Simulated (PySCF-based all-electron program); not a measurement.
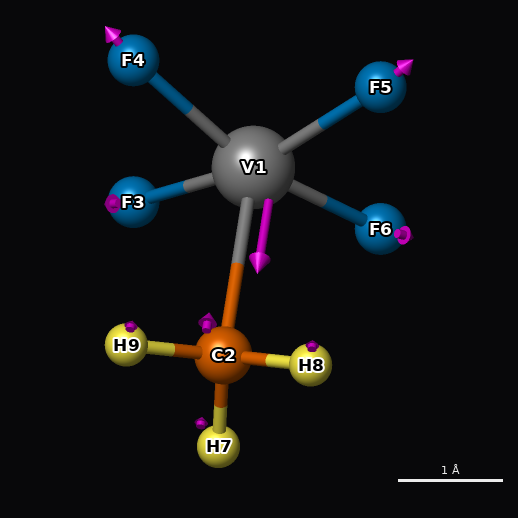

Arrows show the forces on the atoms, 0.3 Å of arrow for 1 eV/Å; forces under a tenth of the largest aren't drawn. The species is neutral and a spin singlet. Level of theory: PBE, all-electron, scalar-relativistic (Koelling-Harmon), large uncontracted Gaussian sets (PySCF-based all-electron program).

> On which atom is the force largest, and how large is it?

On V1: 2.88 eV/Å.

> Which bond do the forces act along most?

V1–C2, now 2.233 Å: the forces pull its atoms together, so a first step downhill shortens it.

List the force components in the frame of the picture (x right, y up, z towards the viewer), in eV/Å.

```json
{"atom": "V1", "Fx": "−0.38", "Fy": "−2.35", "Fz": "1.62"}
{"atom": "C2", "Fx": "0.10", "Fy": "0.60", "Fz": "−0.43"}
{"atom": "F3", "Fx": "−0.48", "Fy": "−0.04", "Fz": "−0.59"}
{"atom": "F4", "Fx": "−0.47", "Fy": "0.56", "Fz": "0.24"}
{"atom": "F5", "Fx": "0.54", "Fy": "0.45", "Fz": "0.31"}
{"atom": "F6", "Fx": "0.54", "Fy": "−0.15", "Fz": "−0.51"}
{"atom": "H7", "Fx": "0.05", "Fy": "0.32", "Fz": "−0.19"}
{"atom": "H8", "Fx": "0.03", "Fy": "0.30", "Fz": "−0.23"}
{"atom": "H9", "Fx": "0.07", "Fy": "0.29", "Fz": "−0.22"}
```
